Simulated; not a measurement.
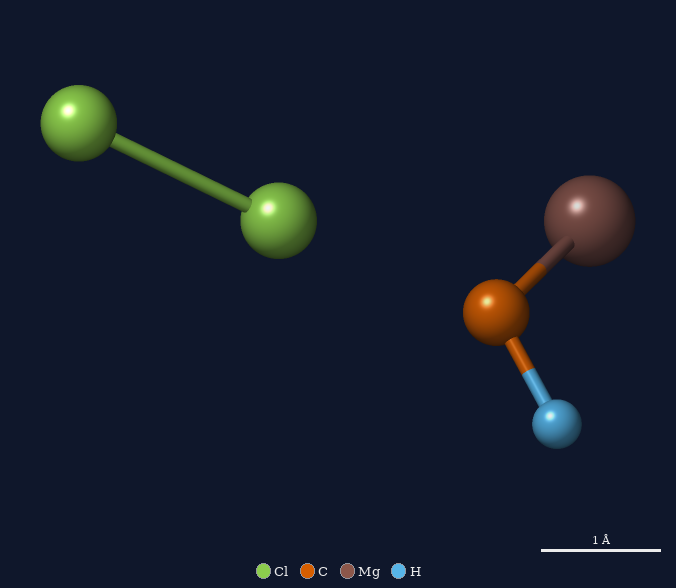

The picture shows the input geometry.

The calculation was set up as follows.

```yaml
crystal:
  periodic: [false, false, false]
  atoms:
    - {symbol: Cl, position_ang: [-0.433576, -0.869288, -0.734103]}
    - {symbol: C, position_ang: [0.527382, 0.721275, 0.464721]}
    - {symbol: Mg, position_ang: [-0.116661, 1.342777, 1.812608]}
    - {symbol: Cl, position_ang: [-1.423102, -2.335324, -1.750557]}
    - {symbol: H, position_ang: [1.489429, 1.204965, 0.251986]}
basis:
  gaussian: {orbitals: def2-SVP}
total_charge: 1
hamiltonian: {xc: pbe, dispersion: d4}
relax: {f_tol: 0.03, max_steps: 250}
```

Command:

```sh
dft run in.yaml --threads 2 --pin off --events-out ev --progress --plain --max-ram 4352MiB
```

Output (its end):

```
mean field -31509.76582680 eV, -1157.9625360484 hartree, gradient 2.3e-5 eV, S^2 0.000000; 6 other end points of the search recorded, 0 dependent functions left out
the calculation of the forces begins
reference -31509.76586874 eV, -1157.9625375897 hartree; 26, 26 occupied and 47, 47 virtual orbitals, 785 factors
Total energy: -31509.84955595 eV, -1157.9656130379 hartree
Atom 0 at     2.032763    -1.010918     0.327832 Å, force     0.002266    -0.002137     0.001035 eV/Å
Atom 1 at     0.990798     0.241931     0.095078 Å, force     0.002757     0.001591    -0.000468 eV/Å
Atom 2 at    -1.193500    -0.016246    -0.112640 Å, force    -0.000830     0.001802    -0.002905 eV/Å
Atom 3 at    -3.343163    -0.353993    -0.325412 Å, force    -0.001649    -0.000569     0.001482 eV/Å
Atom 4 at     1.556573     1.203630     0.059797 Å, force    -0.002544    -0.000687     0.000855 eV/Å
Dipole moment:     1.325136     0.391077     0.114403 e Å
```

Cost: the calculation behind this (5 atoms in its input) took 40 s of wall time on 2 threads of Arm Neoverse V1. The host was shared, so the time is rough. The program was a development build.
